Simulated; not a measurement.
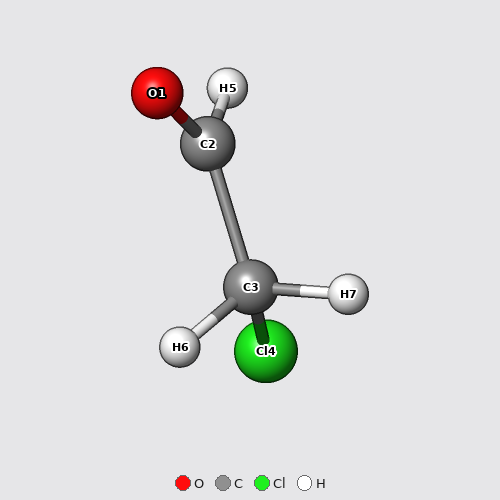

The system is C₂H₃ClO (SMILES O=CCCl) with the probe F-; the picture shows it without the atoms that are moved over the map. The probe is moved over a plane parallel to the molecule's main plane, 3.66 Å above it. The first coordinate is: x of the probe's F atom; the second: y of the probe's F atom. Nothing is relaxed (molecule and probe rigid). Grid: 17 × 15 points. All energies are given in eV relative to the lowest grid point. Level of theory: RKS PBE0-D4/def2-SVPD.

Range: x of the probe's F atom from −3.36 to 3.36 Å; y of the probe's F atom from −2.94 to 2.94 Å.

What will the energy surface look like?

The lowest grid point is at x of the probe's F atom = −0.42 Å, y of the probe's F atom = 0.84 Å [nearest 1 H at 2.73 Å]. No other kind of well shows on this grid. The highest grid point, x of the probe's F atom = 3.36 Å, y of the probe's F atom = −2.94 Å, lies 0.536 eV above the lowest. Fitted over the points near the minimum, the curvatures are about 0.088 and 0.19 eV/Å² along the soft and the stiff direction.

```csv
"y of the probe's F atom ↓, x of the probe's F atom →",−2.94,−2.10,−1.26,−0.42,0.42,1.26,2.10,2.94
2.94,0.368,0.285,0.210,0.185,0.228,0.318,0.415,0.495
2.52,0.352,0.252,0.158,0.123,0.175,0.281,0.396,0.489
2.10,0.339,0.224,0.113,0.067,0.124,0.246,0.378,0.483
1.68,0.332,0.207,0.081,0.025,0.083,0.216,0.362,0.478
1.26,0.332,0.202,0.067,0.002,0.055,0.192,0.348,0.474
0.84,0.340,0.211,0.073,0.000,0.042,0.176,0.338,0.472
0.42,0.353,0.230,0.095,0.014,0.041,0.168,0.333,0.470
0.00,0.369,0.256,0.127,0.040,0.053,0.170,0.331,0.469
−0.42,0.387,0.286,0.164,0.075,0.076,0.180,0.335,0.470
−0.84,0.404,0.315,0.204,0.116,0.110,0.200,0.343,0.472
−1.26,0.421,0.343,0.244,0.162,0.151,0.228,0.356,0.476
−1.68,0.437,0.370,0.283,0.210,0.197,0.261,0.374,0.482
−2.10,0.453,0.395,0.321,0.259,0.245,0.298,0.394,0.489
−2.52,0.468,0.419,0.357,0.305,0.293,0.337,0.416,0.498
−2.94,0.482,0.441,0.391,0.349,0.339,0.374,0.439,0.507
```

The table holds every second grid line.

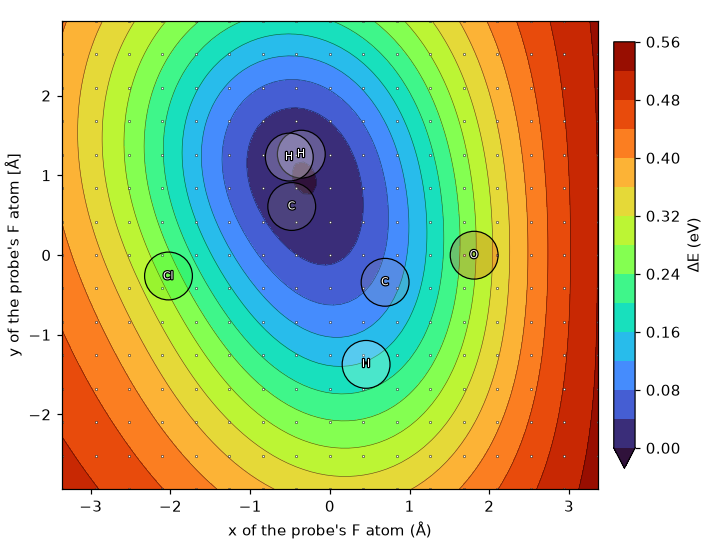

In the figure: filled contours, dots at the grid points, labelled circles for the molecule's atoms, projected on the plane. Between grid points the surface is interpolated.

Each point was launched as `dft run input.yaml --threads 1 --pin off --max-ram 2560MiB --backend cpu --events-out ev --progress --plain --runs-dir out`. The whole map (255 points run) took 29 min on 1 thread of Arm Neoverse V2, on a shared host.
